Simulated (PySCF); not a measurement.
# SnH2Cl (SMILES [Cl][SnH2]) at UB3LYP/STO-6G

Aim: the vertical ionisation energy of SnH2Cl at UB3LYP/STO-6G, from 2 runs. Input form: a Python script.

The results are computed with PySCF 2.14.0.

4 further runs of the same task are left out: 4 set aside as unsound or not needed.

### 1 The structure to begin with

SnH2Cl: 4 atoms, total charge 0, spin state doublet. SMILES: `[Cl][SnH2]`. The shape is that of a PBE0-D4/def2-TZVP optimisation.

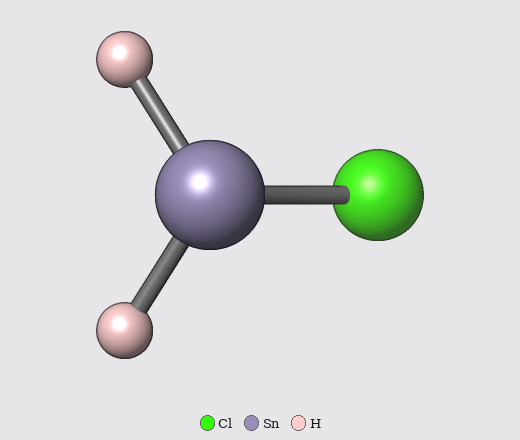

Viewed from a chosen angle; chlorine green, tin purple, hydrogen pink.

### 2 The energy at UB3LYP/STO-6G

Contents of job.py:

```python
from pyscf import gto, dft

mol = gto.M(
    atom='''
Cl      -1.882600       0.398400      -0.585000
Sn       0.380000      -0.179600      -0.397100
H        0.412500      -1.500000       0.709600
H        1.145500       1.221000       0.252100
''',
    basis='sto-6g',
    spin=1,
    verbose=3,
    charge=0,
    max_memory=1860,
)

calc0 = dft.UKS(mol)
calc0.xc = 'b3lyp'
calc0.conv_tol = 1e-10
calc0.grids.level = 5
calc0.kernel()
if not calc0.converged:
    calc0 = calc0.newton().run(calc0.mo_coeff, calc0.mo_occ)

e_tot = calc0.e_tot
print(f'total energy: {e_tot:.8f} hartree')
```

On the command line:

```
$ OMP_NUM_THREADS=1 python job.py
```

The program printed:

```text
WARN: HOMO -0.463950048317547 >= LUMO -0.463950048317521

converged SCF energy = -6456.33008534979  <S^2> = 0.75045185  2S+1 = 2.0004518
total energy: -6456.33008535 hartree
```

Run time: 9.3 s. Hardware: 1 thread of Arm Neoverse V2, shared host; peak memory 0.29 GiB.

### 3 The singlet cation, same level

Contents of job.py:

```python
from pyscf import gto, dft

molecule = gto.M(
    atom='Cl -1.882600 0.398400 -0.585000; Sn 0.380000 -0.179600 -0.397100; H 0.412500 -1.500000 0.709600; H 1.145500 1.221000 0.252100',
    basis='sto-6g',
    verbose=3,
    charge=1,
    max_memory=1860,
)

mf = dft.RKS(molecule)
mf.xc = 'b3lyp'
mf.conv_tol = 1e-10
mf.grids.level = 5
mf.kernel()
if not mf.converged:
    mf = mf.newton().run(mf.mo_coeff, mf.mo_occ)

e_tot = mf.e_tot
print(f'total energy: {e_tot:.8f} hartree')
```

On the command line:

```
$ OMP_NUM_THREADS=1 python job.py
```

The program printed:

```text
converged SCF energy = -6456.08192038453
total energy: -6456.08192038 hartree
```

It took 6.3 s on 1 thread of Arm Neoverse V2, shared host; peak memory 0.28 GiB.

### 4 Results

Level: UB3LYP/STO-6G.

```
                                          quantity           value
                      doublet SnH2Cl: total energy  -6456.33009 Eh
                     doublet SnH2Cl: dipole moment          3.18 D
doublet SnH2Cl: HOMO energy (highest over α and β)        -3.78 eV
 doublet SnH2Cl: LUMO energy (lowest over α and β)        -0.81 eV
                              doublet SnH2Cl: ⟨S²⟩           0.750
                      singlet cation: total energy  -6456.08192 Eh
                       singlet cation: HOMO energy       -12.91 eV
                       singlet cation: LUMO energy        -9.60 eV
                     singlet cation: HOMO–LUMO gap         3.31 eV
vertical ionisation energy (to the singlet cation)        6.753 eV
```

Removing an electron at fixed nuclei costs 6.75 eV (652 kJ/mol). Only the singlet of the ionised species was computed; a triplet could lie lower. In a minimal basis such a difference can be off by several eV, whatever the method. Relativity is left out (doublet SnH2Cl) although the molecule holds a heavy atom. Relativity is left out (singlet cation) although the molecule holds a heavy atom.
